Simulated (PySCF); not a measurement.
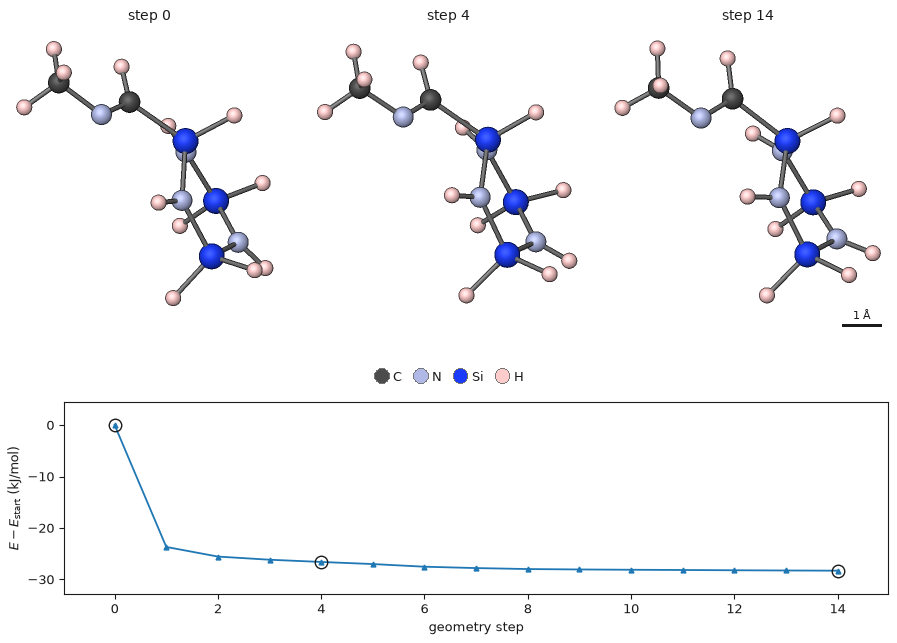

Frames of a relaxation of C$_{2}$H$_{12}$N$_{4}$Si$_{3}$, marked on the history of the run. Style: ball-and-stick. Shown from a free direction.

The start comes from GFN2-xTB. Its atoms were then displaced at random by about 0.01 Å.

Method: PySCF, PBE0-D3(BJ)/def2-SVP geometry optimisation, gas phase. 

**Describe the path.**

Over 14 geometry steps the energy falls by 28.3 kJ/mol. The largest move after the best rigid fit is that of an H atom, 0.53 Å. By element the largest moves are H 0.53 Å, C 0.16 Å, N 0.15 Å, Si 0.13 Å. Near-neighbour distances that change, for instance: C–Si 1.836 → 1.893 Å, H–Si 1.465 → 1.497 Å, N–Si 1.707 → 1.737 Å, C–H 1.074 → 1.102 Å. Bond angles that change, for instance: Si–N–Si 127.1° → 120.5°, C–Si–N 110.3° → 104.4°, Si–N–Si 127.3° → 121.6°. Among other motions, torsion angles change about N–Si by about 20°. Cost: 7.9 min on 1 thread of AMD EPYC 7R43 64-Core Processor, on a shared host. From step 0 to 4: an H atom moves most (0.29 Å), energy −26.6 kJ/mol. From step 4 to 14: H atoms move most (0.29 Å), energy −1.69 kJ/mol.
